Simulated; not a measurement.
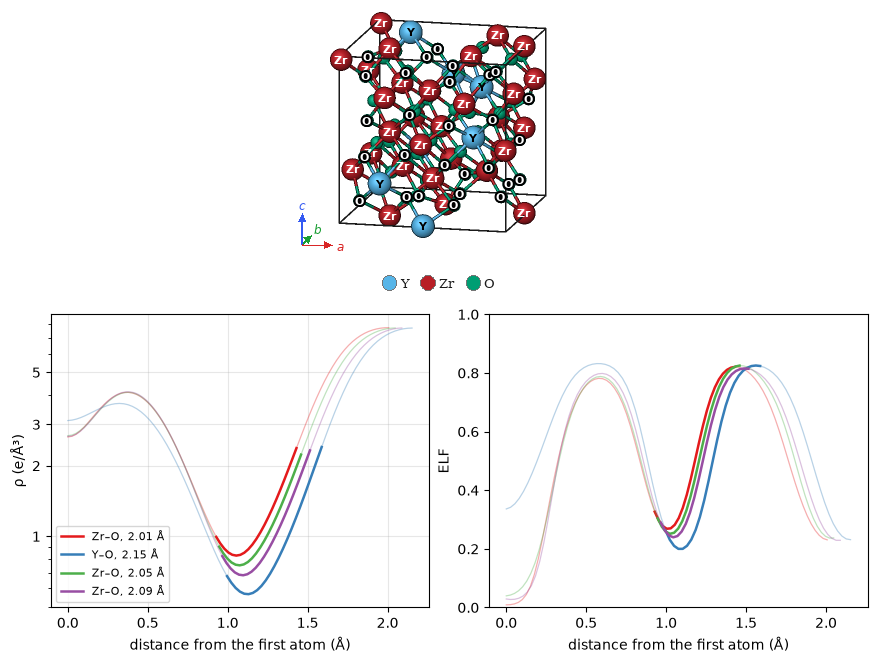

The picture shows: Y$_{6}$Zr$_{26}$O$_{61}$ (cell with a defect). Valence charge density (pseudo) and ELF along straight lines between neighbouring atoms. Thin, pale parts lie inside the atomic spheres. The structure is drawn too.

The calculation used DFT PBE, scalar-relativistic, plane waves, PAW.

The density is the valence pseudo-density of a PAW calculation; it isn't the true density close to the nuclei.

**Compare the contacts.**

Zr–O (2.01 Å): the density is about 0.85 e/Å³ at the midpoint; the ELF peaks at about 0.80 in the valence shell of O, 0.6 Å from its nucleus, and drops to about 0.25 between the two atoms; no shared electron pair shows on this line.
Y–O (2.15 Å): ρ is about 0.58 e/Å³ halfway; the ELF peaks at about 0.85 in the valence shell of O, 0.6 Å from its nucleus, and drops to about 0.20 between the two atoms; an ionic contact with no shared pair.
Zr–O (2.05 Å): ρ is about 0.77 e/Å³ halfway; the ELF peaks at about 0.85 in the valence shell of O, 0.6 Å from its nucleus, and drops to about 0.25 between the two atoms; no localised pair shows between them.
Zr–O (2.09 Å): the density is about 0.7 e/Å³ at the midpoint; the ELF peaks at about 0.80 in the valence shell of O, 0.6 Å from its nucleus, and drops to about 0.25 between the two atoms (no shared electron pair shows on this line).

Cost: the PBE relaxation behind this (93 atoms in its input) took 2.5 min on 8 threads of Intel Xeon 6975P-C (Granite Rapids), with a peak memory of 1.8 GiB. The command was `dft run input.yaml --threads 8 --pin off --max-ram 20480MiB --backend cpu --events-out ev --progress --plain --runs-dir out`. The host was shared, so the time is rough. The program was a development build.
